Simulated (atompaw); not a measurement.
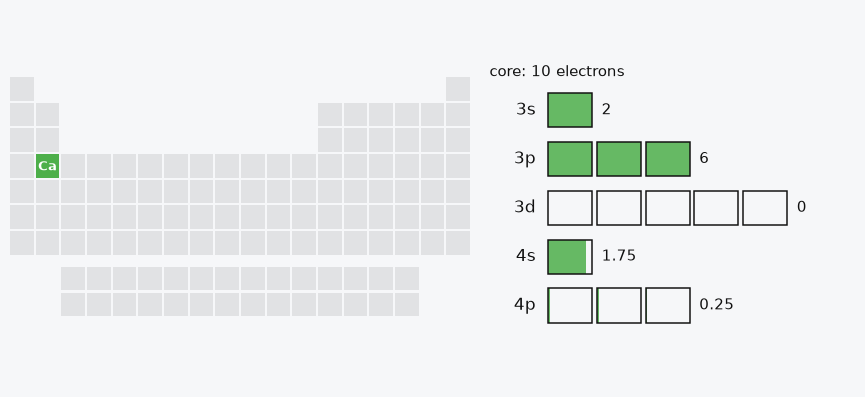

**Figure 1.** Left, the place of calcium in the periodic table; right, the valence shells of the reference configuration: a box for each of the 2l + 1 orbitals, shaded by the share of the shell that is filled, with the electron count at the right.

**Run report: Ca, pseudopotential generation**

System: calcium (Ca, Z = 20), core [Ne], reference valence 3s2 3p6 3d0 4s1.75 4p0.25, valence charge 10.
Method: PAW (atompaw) potential, PBE, scalar-relativistic, made with atompaw 4.2.0.5.

## Key numbers

- outcome: generated
- cutoffs needed: 25 Ry and 140 Ry (the cutoffs, on a coarse ladder, from which the occupation-weighted sum of valence levels, in a spherical-Bessel basis at the reference potential, stays within 10 and 1 mRy of its value at 400 Ry); ghost states and empty shells don't enter this sum
- ghost test: no ghost state below the valence levels in the s, p, d, f channels (spherical-Bessel basis up to 400 Ry, 20 bohr box)
- lowest eigenvalue of the overlap operator S in a Bessel basis (separate test): 0.39 (s channel)
- overlap eigenvalues printed by atompaw (projector basis): 0.319, 0.599, 0.741, 50.1, 721, 8.63e+09
- share of each valence orbital outside the PAW sphere: 3s 0 %, 4s 74 %, 3p 1 %, 4p 90 %, 3d 25 %
- range over which the phases arctan(r u′/u) at the test radius agree within 0.05 rad (a looser test near the poles than one of phase shifts): s: up to about 2.2 Ry; p: up to about 2.0 Ry; d: between about -0.3 and 0.3 Ry
- valence energy, all-electron and PAW: −133.3354 and −133.3356 Ry
- hardware: 1 CPU thread, shared host
- wall time: 5.6 s

## Notes

The largest overlap eigenvalue is huge, which shows projectors of very large norm; these can arise where the partial waves of a channel are much alike inside the sphere. The scattering phases part by more than π/2 and stay apart in p from about 4.1 Ry: a level there is either far displaced or one that only the pseudo-atom has.

## The input
```
Ca 20
GGA-PBE scalarrelativistic loggrid 1500 logderivrange -5 5 251
4 4 3 0 0 0
4 0 1.75
4 1 0.25
3 2 0
0 0 0
c
c
v
v
c
v
v
v
2
3.00 2.95 2.50 2.70
n
n
y
2.35
n
custom polynom2 7 10 vanderbiltortho gaussian
3 0.5 troulliermartins
1.35
3.00
1.50
2.80
3.00
3.00
```

The lines that ask for output files, and the closing END, are left off the end of the input.

Run as:
```bash
atompaw < Ca.input > Ca.log
```

## Log
```
 Completed calculations for Ca (AE)

 Exchange-correlation type: GGA, Perdew-Burke-Ernzerhof

 Radial integration grid is logarithmic
 r0 =   4.0659520E-04 h =   8.1319041E-03   n =      1500 rmax =   8.0000000E+01

 Scalar relativistic calculation

 AEatom converged in  31 iterations
   nz     =  20.00
   delta  =       1.510713457324E-17

 All Electron Orbital energies:
  n  l      occupancy      energy
  1  0      2.0000000E+00 -2.9030279E+02
  2  0      2.0000000E+00 -3.0482173E+01
  3  0      2.0000000E+00 -3.4871063E+00
  4  0      1.7500000E+00 -2.8971805E-01
  2  1      6.0000000E+00 -2.4629279E+01
  3  1      6.0000000E+00 -2.0841519E+00
  4  1      2.5000000E-01 -1.1385741E-01
  3  2      0.0000000E+00 -1.6368750E-01

 Total energy
   Total                    :    -1360.60664738248443

 ---
 Completed calculations for Ca (SC)

 Exchange-correlation type: GGA, Perdew-Burke-Ernzerhof

 Radial integration grid is logarithmic
 r0 =   4.0659520E-04 h =   8.1319041E-03   n =      1500 rmax =   8.0000000E+01

 Scalar relativistic calculation

 SCatom converged in   3 iterations
   nz     =  20.00
   delta  =       3.065273986948E-17

 Valence Electron Orbital energies:
  n  l      occupancy      energy
   3  0      2.0000000E+00 -3.4871063E+00
   4  0      1.7500000E+00 -2.8971805E-01
   3  1      6.0000000E+00 -2.0841519E+00
   4  1      2.5000000E-01 -1.1385741E-01
   3  2      0.0000000E+00 -1.6368750E-01

 Total energy
   Total                    :    -1360.60664738166520
   Valence                  :     -133.33535501270865

 PAW parameters:
       lmax =            2
         rc =    3.0184386358516115
        irc =         1097
   rc_shape =    2.9697378201717148
    rc_vloc =    2.5034710573964669
    rc_core =    2.7155918351596120
   Vloc: Norm-conserving Troullier-Martins with l= 3;e=   5.0000E-01
   Projector type: improved polynomial pseudization + Vanderbilt ortho.
   Gaussian compensation charge shape with gausstol =   1.0000E-04

 Number of basis functions     6
 No.   n  nodes  l      Energy         Cp coeff         Occ
  1    3    2    0   -0.3487106E+01  0.4340345E+01  0.2000000E+01
  2    4    3    0   -0.2897180E+00  0.6075826E+01  0.1750000E+01
  3    3    1    1   -0.2084152E+01 -0.1865294E+01  0.6000000E+01
  4    4    2    1   -0.1138574E+00  0.2242410E+02  0.2500000E+00
  5    3    0    2   -0.1636875E+00  0.2956405E+03  0.0000000E+00
  6  999    1    2    0.2350000E+01 -0.3146009E+02  0.0000000E+00

 Eigenvalues of overlap operator (in the basis of projectors):
    1        3.19103256E-01
    2        5.98983709E-01
    3        7.41262436E-01
    4        5.00512891E+01
    5        7.21220076E+02
    6        8.62616162E+09

 Orbital leakage outside PAW augmentation regions
   orb  is_core?  %out_of_sphere
   1 0    T           0.00
   2 0    T           0.00
   3 0    F           0.15
   4 0    F          73.59
   2 1    T           0.00
   3 1    F           0.70
   4 1    F          90.11
   3 2    F          24.61

 Summary of PAW energies
   Total valence energy     :   -133.33562518734965
   Smooth energy            :      9.87247960547610
   One center               :   -143.20810479282574
   Smooth kinetic           :     22.50537519853217
   Vloc energy              :     -6.80070558106333
   Smooth exch-corr         :     -9.81011259076854
   One-center xc            :    -62.12947272631848
```

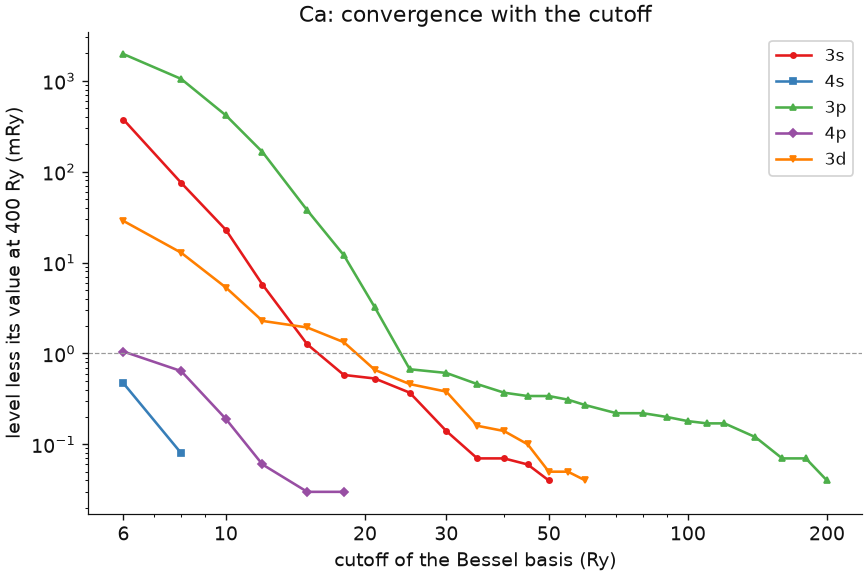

**Figure 2.** The pseudo-atom Hamiltonian at the reference potential is diagonalised in spherical Bessel functions (20 bohr box) up to the cutoff. Curves: distance of each valence level from its value at 400 Ry.

- Cutoffs from which each level stays within 1 mRy: 3s: 18 Ry; 4s: 6 Ry or less; 3p: 25 Ry; 4p: 8 Ry; 3d: 21 Ry.
- Hardest occupied shell: 3p: its level needs 25 Ry to come within 1 mRy, against 18 Ry for 3s.
- Cutoffs for 10 and 1 mRy in the occupation-weighted sum of levels: 25 Ry and 140 Ry, on the ladder of cutoffs that was run.

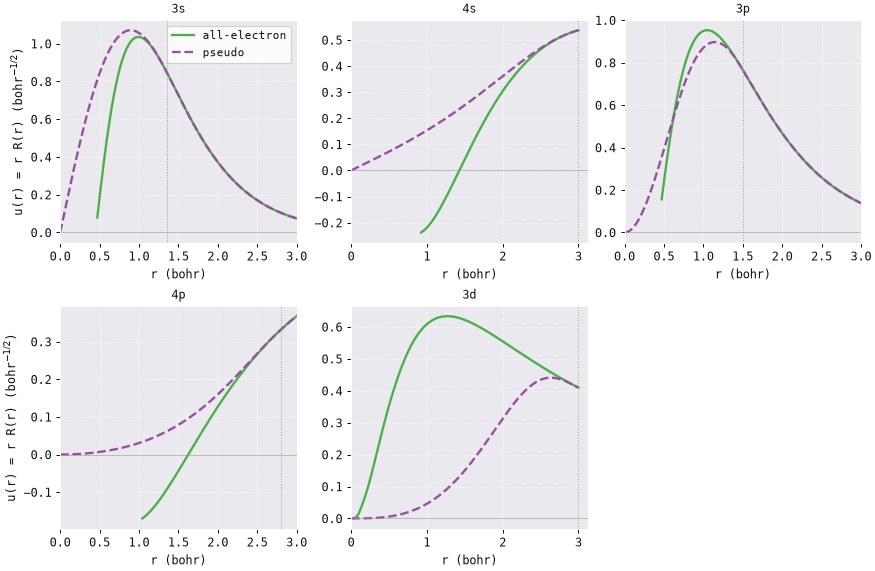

**Figure 3.** Partial waves u(r) = r R(r), all-electron (solid) and pseudo (dashed). Dotted lines mark the matching radii. The innermost oscillations of some all-electron curves aren't drawn. Pseudo-waves: 3s has no node; 4s has no node; 3p has no node; 4p has no node; 3d has no node. 4s and 4p have no node although a lower shell of the same l is in the valence; a PAW or ultrasoft set allows that, since orthogonality runs through the overlap operator.

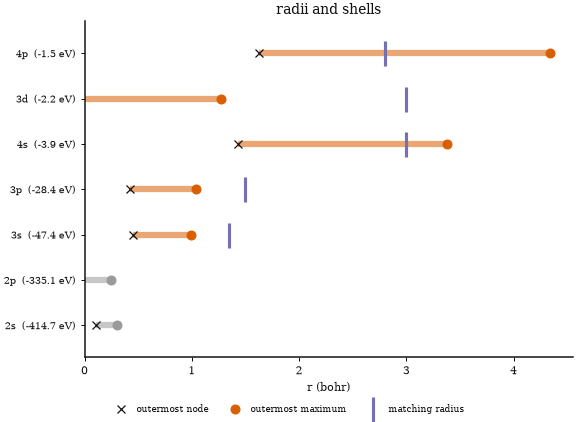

**Figure 4.** Outer shells of the all-electron reference atom: each bar runs from the outermost node (or the nucleus) to the outermost maximum of u(r); the tick is the radius chosen for the pseudo-wave. Shells without a tick have no pseudo-wave of their own. Levels, nodes and maxima are from ld1.x, scalar-relativistic.

- Radii against the shells: 3s: 1.35 bohr, outside the maximum; 3p: 1.50 bohr, outside the maximum; 4s: 3.00 bohr, between node and maximum; 3d: 3.00 bohr, outside the maximum; 4p: 2.80 bohr, between node and maximum.
